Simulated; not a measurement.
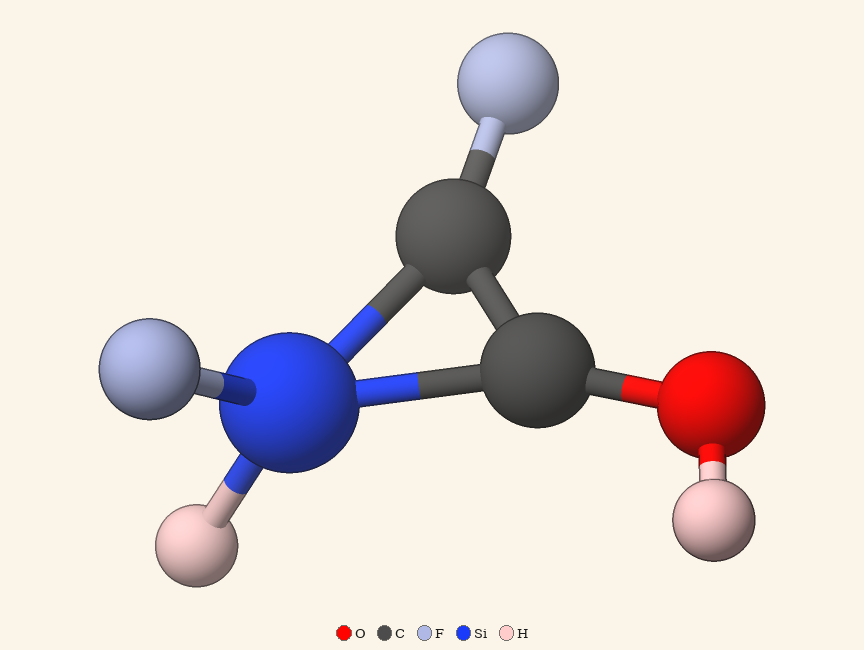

The picture shows a molecular structure as a ball-and-stick model. Every bond is drawn as one stick, whatever its order.

Computed geometry: PBE0-D4/def2-TZVP optimisation.

Identify the structure.

Formula C2H2F2OSi. As SMILES it reads `OC1=C(F)[Si@@H]1F`. Independent rings (smallest set): 1 of 3 members. Among its groups: alkene, C–F bond, Si–H bond. The point group is C1. Coordination, clear cases only: 1 O bent.

The parts below concern this one geometry. Atoms keep their numbers from picture to picture.

**Levels of theory compared**

Program: an electronic-structure code.

Compare HOMO–LUMO gap (eV), HOMO energy (eV) at these levels: B97M-V/def2-TZVPP; BHLYP-D4/def2-TZVPP; BLYP-D4/def2-TZVPP; HSE06 (plane-wave form)-D4/def2-TZVPP; PBE-D4/def2-TZVPP; PBE0-D4/def2-QZVPP; r2SCAN-D4/def2-TZVPP; r2SCAN0-D4/def2-TZVPP; r2SCANh-D4/def2-TZVPP; revPBE-D4/def2-TZVPP; ωB97M-V/def2-SVP; ωB97M-V/def2-TZVPP.

```csv
level,HOMO–LUMO gap (eV),HOMO energy (eV)
B97M-V/def2-TZVPP,6.02,−6.67
BHLYP-D4/def2-TZVPP,9.44,−8.75
BLYP-D4/def2-TZVPP,5.30,−6.19
HSE06 (plane-wave form)-D4/def2-TZVPP,6.83,−7.23
PBE-D4/def2-TZVPP,5.45,−6.36
PBE0-D4/def2-QZVPP,7.33,−7.67
r2SCAN-D4/def2-TZVPP,6.07,−6.60
r2SCAN0-D4/def2-TZVPP,8.02,−7.80
r2SCANh-D4/def2-TZVPP,6.86,−7.08
revPBE-D4/def2-TZVPP,5.46,−6.28
ωB97M-V/def2-SVP,11.84,−9.63
ωB97M-V/def2-TZVPP,11.37,−9.80
```

**Charges**

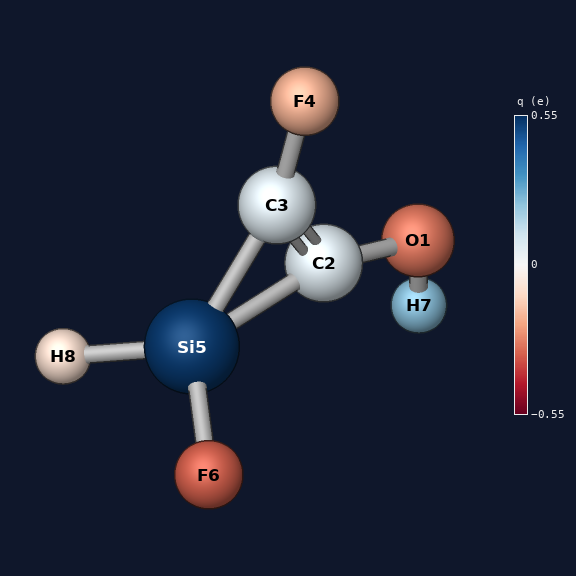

Atoms are coloured by their Mulliken charges. Level of theory: RKS r2SCAN-D4/def2-TZVPP.

Give the Mulliken charges atom by atom.

```
atom  value (e)
  O1      −0.29
  C2       0.06
  C3       0.06
  F4      −0.19
 Si5       0.53
  F6      −0.32
  H7       0.23
  H8      −0.08
```

**Thermal motion**

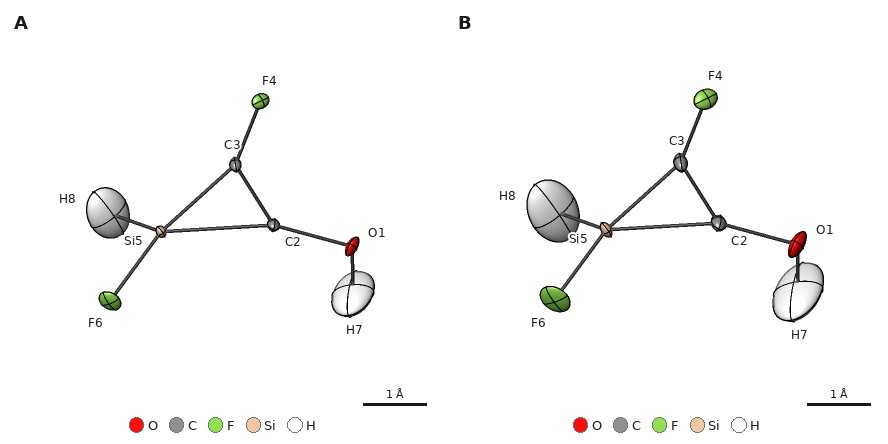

Displacement ellipsoids at the 50 % level, scaled by 1.5, from the internal vibrations of the free molecule (harmonic, no overall translation or rotation; no half-axis is drawn under 0.075 Å). Vibrations computed with RKS PBE0-D4/def2-TZVP. One panel is for 298 K, the other for 600 K.

Which panel is for 600 K?

Answer. B.

How much does the mean-square displacement of F6 grow, and why?

Answer. U_eq goes from 0.0045 to 0.0084 Å², a factor of 1.9. Modes below kT (417 cm⁻¹ at 600 K) grow about in proportion to T, and the lowest lies at 158 cm⁻¹; the mean-square amplitude of a mode is its zero-point value times coth(ħω/2kT), which comes close to 1 only above about 3kT.

Mulliken values depend strongly on the basis set and can even reverse the polarity of a bond.

Time and hardware: 14 timed runs behind this (inputs of 8 atoms) took 1.6 s to 1.8 min of wall time each (median 4.2 s), on 4 threads of Arm Neoverse V1. Among them: revPBE-D4/def2-TZVPP single point, 1.6 s; PBE-D4/def2-TZVPP single point, 2 s; wB97M-V/def2-SVP single point, 4.1 s; r2SCANh-D4/def2-TZVPP single point, 4.4 s; wB97M-V/def2-TZVPP single point, 9.5 s; PBE0-D4/def2-TZVP vibrational analysis, 1.8 min. Each time covers all that its run computed. The hosts were shared, and the program was a development build.
